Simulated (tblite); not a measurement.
## Property calculation of Co2Cl6 (charge −2)

- system: Co2Cl6, charge −2, multiplicity 7
- method: IPEA1-xTB, U-SCC, GBSA solvent toluene (tblite 0.8.0)

The geometry comes from this level: GFN2-xTB.

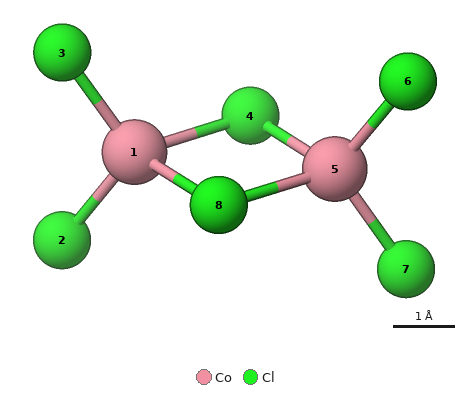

*The structure as given in the input (ball-and-stick view, seen at a tilt; atoms are numbered from 1 in the order of the input). Sticks mark near contacts.*

Input file (run.py):
```python
import json
import numpy as np
from tblite.interface import Calculator

symbols = ["Co", "Cl", "Cl", "Cl", "Co", "Cl", "Cl", "Cl"]
numbers = np.array([27, 17, 17, 17, 27, 17, 17, 17])
positions = np.array([  # bohr
    [-2.323154, -0.554842, 2.120159],
    [-1.973800, -3.085545, 5.283013],
    [-6.008781, 1.151712, 2.033629],
    [-1.022909, -2.257977, -1.712527],
    [2.320640, 0.557979, -2.123410],
    [1.999784, 3.079309, -5.294483],
    [5.999125, -1.163391, -2.007475],
    [1.009114, 2.272774, 1.701075],
])

def run(charge, uhf):
    xtb = Calculator("IPEA1-xTB", numbers, positions, charge=charge, uhf=uhf)
    xtb.add("spin-polarization", 1.0)
    xtb.add("gbsa-solvation", "toluene")
    return xtb.singlepoint()

states = [[-2, 6], [-2, 0], [-2, 2]]  # charge, unpaired electrons
runs = [run(q, n) for q, n in states]
e = np.array([x.get('energy') for x in runs])
for (q, n), x in zip(states, e):
    print(f"charge {q:+d}, {n} unpaired: E = {x:.8f} Eh, relative {(x - e[0]) * 2625.4996:.4f} kJ/mol")
out = {k: np.asarray(runs[0].get(k)).tolist() for k in ("energy", "gradient", "charges", "dipole", "orbital-energies", "orbital-occupations")}
out.update(symbols=symbols, positions=(positions * 0.529177210903).tolist(), state_energies=e.tolist(), state_charges=[x.get("charges").tolist() for x in runs])
json.dump(out, open("results.json", "w"))
```

Run on 1 thread of Arm Neoverse V2, 24 GiB of memory available, shared host.

Launched with:
```bash
python run.py
```

Log:
```
------------------------------------------------------------
  cycle        total energy    energy error   density error
------------------------------------------------------------
      1     -33.71626657224  -3.3706691E+01   7.6496079E-01
      2     -33.73645726123  -2.0190689E-02   4.5815691E-01
      3     -33.73895516540  -2.4979042E-03   2.0926141E-02
      4     -33.73950617802  -5.5101262E-04   1.3834893E-02
      5     -33.73975594284  -2.4976482E-04   7.4075471E-03
      6     -33.73982964026  -7.3697419E-05   2.5933203E-03
      7     -33.73983009084  -4.5057917E-07   1.9297362E-04
      8     -33.73983011716  -2.6324116E-08   8.6635357E-05
      9     -33.73983012012  -2.9606397E-09   6.4317522E-06
------------------------------------------------------------

 total:                                   0.016 sec
------------------------------------------------------------
  cycle        total energy    energy error   density error
------------------------------------------------------------
      1     -33.59401840319  -3.3584443E+01   4.9839164E-01
      2     -33.61491256230  -2.0894159E-02   2.9597801E-01
      3     -32.21656405527   1.3983485E+00   5.7645343E-01
      4     -33.59508652603  -1.3785225E+00   8.5789890E-02
      5     -33.40139189726   1.9369463E-01   2.2252519E-01
      6     -32.86743963429   5.3395226E-01   4.1333749E-01
      7     -33.22017324086  -3.5273361E-01   3.0273463E-01
      8     -33.60599456417  -3.8582132E-01   6.0476978E-02
      9     -33.60391562407   2.0789401E-03   6.4276921E-02
     10     -33.62134297470  -1.7427351E-02   1.2492048E-02
     11     -33.62189650594  -5.5353125E-04   5.3962739E-03
     12     -33.62198398311  -8.7477164E-05   3.0304992E-03
     13     -33.62202335145  -3.9368345E-05   4.0603856E-04
     14     -33.62202377990  -4.2844822E-07   2.5358619E-04
     15     -33.62202382365  -4.3752912E-08   2.3282184E-04
     16     -33.62202405513  -2.3147301E-07   3.7380542E-05
     17     -33.62202406097  -5.8404979E-09   7.8687653E-06
------------------------------------------------------------

 total:                                   0.025 sec
------------------------------------------------------------
  cycle        total energy    energy error   density error
------------------------------------------------------------
      1     -33.60808204677  -3.3598506E+01   5.3474933E-01
      2     -33.63050110405  -2.2419057E-02   3.1811110E-01
      3     -32.32731242921   1.3031887E+00   5.9015650E-01
      4     -33.63370513672  -1.3063927E+00   5.3530775E-02
      5     -33.40804879519   2.2565634E-01   2.5309931E-01
      6     -33.60250079600  -1.9445200E-01   1.8317128E-01
      7     -33.42435643038   1.7814437E-01   2.2633628E-01
      8     -33.62537621734  -2.0101979E-01   8.8093621E-02
      9     -33.63410931209  -8.7330947E-03   3.5873719E-02
     10     -33.63547861878  -1.3693067E-03   2.7374266E-02
     11     -33.63629229141  -8.1367264E-04   7.4323623E-03
     12     -33.63622816381   6.4127601E-05   4.9619295E-03
     13     -33.63631838817  -9.0224355E-05   1.4641673E-03
     14     -33.63632045949  -2.0713265E-06   4.5997252E-04
     15     -33.63632032614   1.3335451E-07   2.3923924E-04
     16     -33.63632040861  -8.2466563E-08   5.8508626E-05
     17     -33.63632040556   3.0513050E-09   1.9253135E-05
------------------------------------------------------------

 total:                                   0.025 sec
charge -2, 6 unpaired: E = -33.73983012 Eh, relative 0.0000 kJ/mol
charge -2, 0 unpaired: E = -33.62202406 Eh, relative 309.2998 kJ/mol
charge -2, 2 unpaired: E = -33.63632041 Eh, relative 271.7647 kJ/mol
```

Summary:

```tsv
quantity	value
outcome	converged
total energy	−33.739830 hartree
basis functions	72
largest force	0.484 eV/Å
peak memory	0.068 GiB
```

Time and hardware: the tblite run behind this (8 atoms in its input) needed 0.18 s on one thread of Arm Neoverse V2. The machine was shared, so the time is rough.
